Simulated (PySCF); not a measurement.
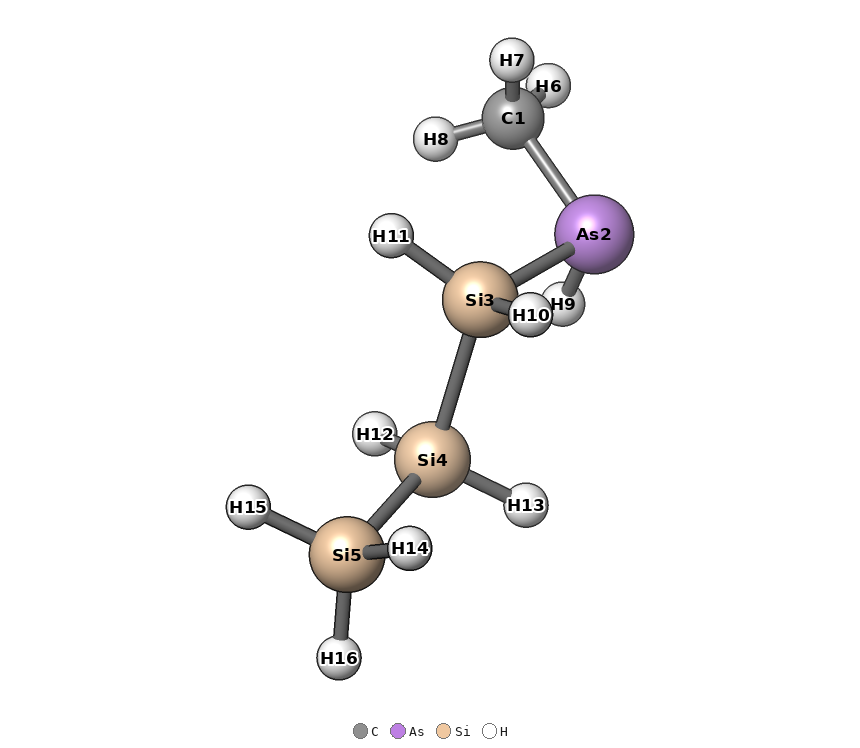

The species has charge +1 and is a spin doublet. The geometry was computed by an optimisation with GFN2-xTB. No frequency run is at hand to confirm it as a minimum. Level of theory: UKS B3LYP, def2-TZVP-core on As, pcH-1 on C H Si, non-relativistic (PySCF 2.14.0).

Give the isotropic hyperfine couplings (Fermi-contact term alone) of C1, Si3, Si4, Si5, H6, H7, H8, H9, H10, H11, H12, H13, H14, H15, H16.

| atom | isotope | a_iso (MHz) |
| --- | --- | --- |
| C1 | 13C | −7.9 |
| Si3 | 29Si | 33.3 |
| Si4 | 29Si | 12.4 |
| Si5 | 29Si | −18.3 |
| H6 | 1H | 29.1 |
| H7 | 1H | −0.9 |
| H8 | 1H | 58.4 |
| H9 | 1H | 61.5 |
| H10 | 1H | −3.6 |
| H11 | 1H | −11.3 |
| H12 | 1H | −8.5 |
| H13 | 1H | −8.5 |
| H14 | 1H | −3.7 |
| H15 | 1H | 2.4 |
| H16 | 1H | 57.9 |

The geometry is semi-empirical. Around As, Si such bond lengths and angles can be off by a tenth of an ångström or more and by several degrees, and values that hang on the shape move with them.

The PySCF run behind this (16 atoms in its input) took 2.1 min of wall time on one thread of AMD EPYC 9R45, with a peak memory of 1.4 GiB. The host was shared with other jobs.
